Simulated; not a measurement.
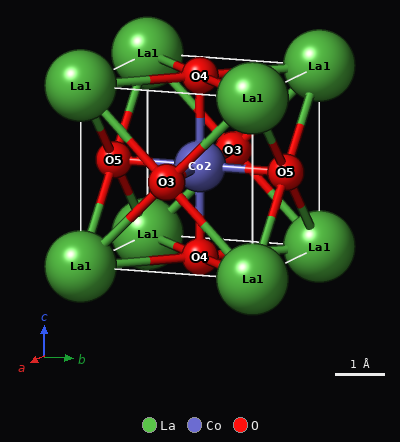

Fig. 1: The structure (ball-and-stick view of the cell of the calculation, seen slightly off an axis; atoms are numbered from 1 in the order of the input). An atom can appear more than once, as a periodic image.

Single-point calculation, with input and output: LaCoO3 (part 1 of 3)

- system: LaCoO3 (Pm-3m, 5 atoms in the cell)
- method: DFT PBE+U, scalar-relativistic, plane waves, PAW, Ueff = 3.32 eV on Co d, spin-polarised

The structure was built on a prototype by a generator; it need not be a known phase. Figures and captions count atoms from 1; the log counts them from 0 in places.

## Input file
```yaml
crystal:
  lattice:
    - [3.83269186, 0.0, 0.0]
    - [0.0, 3.83269186, 0.0]
    - [0.0, 0.0, 3.83269186]
  atoms:
    - { symbol: La, position: [0.0, 0.0, 0.0] }
    - { symbol: Co, position: [0.5, 0.5, 0.5], spin: 4.0 }
    - { symbol: O, position: [0.0, 0.5, 0.5] }
    - { symbol: O, position: [0.5, 0.5, 0.0] }
    - { symbol: O, position: [0.5, 0.0, 0.5] }
basis:
  ecutwfc: 420
kpoints:
  mp_grid: { grid: [6, 6, 6] }
hamiltonian:
  xc: pbe
  hubbard: { sites: [{ species: Co, l: d, u_eff: 3.32 }] }
scf:
  occupations: { method: gaussian, width: 0.1 }
  lower_state_search: "off"
output:
  forces: true
  stress: true
  eigenvalues: true
  populations: true
magnetization:
  spin_polarized: true
```

Hardware: 8 threads of Intel Xeon (Granite Rapids), 32 GiB of memory available, shared host.

Launch command:
```bash
dft run input.yaml --threads 8 --pin off --max-ram 14336MiB --backend cpu --events-out ev --progress --plain --runs-dir out
```

## Log
```
La: projections on atomic orbitals take those of the free atom [Kr 4d10] 4f0 5s2 5p6 5d1 6s2, of charge +0.00 (hamiltonian.pseudopotentials.projection_atoms); the dataset's partial waves leave at most 1.9e-5 of an orbital's norm unspanned inside its sphere
Co: projections on atomic orbitals take those of the free atom [Ne] 3s2 3p6 3d7 4s2, of charge +0.00 (hamiltonian.pseudopotentials.projection_atoms); the dataset's partial waves leave at most 1.4e-6 of an orbital's norm unspanned inside its sphere
O: projections on atomic orbitals take those of the free atom [He] 2s2 2p4, of charge +0.00 (hamiltonian.pseudopotentials.projection_atoms); the dataset's partial waves leave at most 1.9e-8 of an orbital's norm unspanned inside its sphere
Engine: dft, x86_64-unknown-linux-gnu
Pseudopotentials: kind: paw
Pseudopotential: La, paw, valence charge 11, recommended cutoff 420 eV (normal), La.paw
Pseudopotential: Co, paw, valence charge 17, recommended cutoff 420 eV (normal), Co.paw
Pseudopotential: O, paw, valence charge 6, recommended cutoff 420 eV (normal), O.paw
Functional definition: PBE
  parameter kappa = 0.804
  parameter beta = 0.06672455060314922
  exchange = pbe_x(kappa = kappa, mu = beta*pi^2/3)
  correlation = pbe_c(beta = beta)
Crystal: 5 atoms, lattice volume = 56.300 Å³
Basis set: ecut = 420 eV, 1141 PW (Γ), exchange–correlation on 54×54×54 points (8 copies of the dense FFT grid, shifted against one another)
Bands: 30, of which v1, the nominal top of the filled ones, is band 23 counted from 1 (22 counted from 0)
Symmetry: 48 space group operations
Space group: Pm-3m (ITA 221), of the structure as read, at distance tolerance 3.8e-5 Å
Magnetic group: BNS 221.92 (UNI 1594), of the structure as read, at distance tolerance 3.8e-5 Å
k-points: 20 of 216
Non-local potential: La, projectors of the file, l = 0: 3, l = 1: 2, l = 2: 2, l = 3: 3
Non-local potential: Co, projectors of the file, l = 0: 3, l = 1: 2, l = 2: 3, l = 3: 1
Non-local potential: O, projectors of the file, l = 0: 2, l = 1: 2, l = 2: 1
PAW form: soft (Blöchl's): semilocal exchange-correlation on the pseudo side does not see the compensation charge
PAW one-centre angular grid: La, 590 points (default); XC on 64 Gauss nodes
PAW one-centre angular grid: Co, 590 points (default); XC on 64 Gauss nodes
PAW one-centre angular grid: O, 110 points (default); XC on 64 Gauss nodes
Initial density: superposition of atomic densities (chi_scale 0.1, normalization cell, long waves kept (reshape's long-wave potential 0.00 eV rms))
Starting moments: Σ|m| = 4 μB on 1 of 5 sites
Initial wavefunctions: pseudopotential atomic-orbital guess
Functional: x = pbe(κ = 0.804, μ = 0.2195149727645171), c = pbe(β = 0.06672455060314922)
```

The PBE+U single point behind this (5 atoms in its input) took 4.5 s of wall time on 8 threads of Intel Xeon 6975P-C (Granite Rapids). The machine was shared, so the time is rough. The program was a development build.
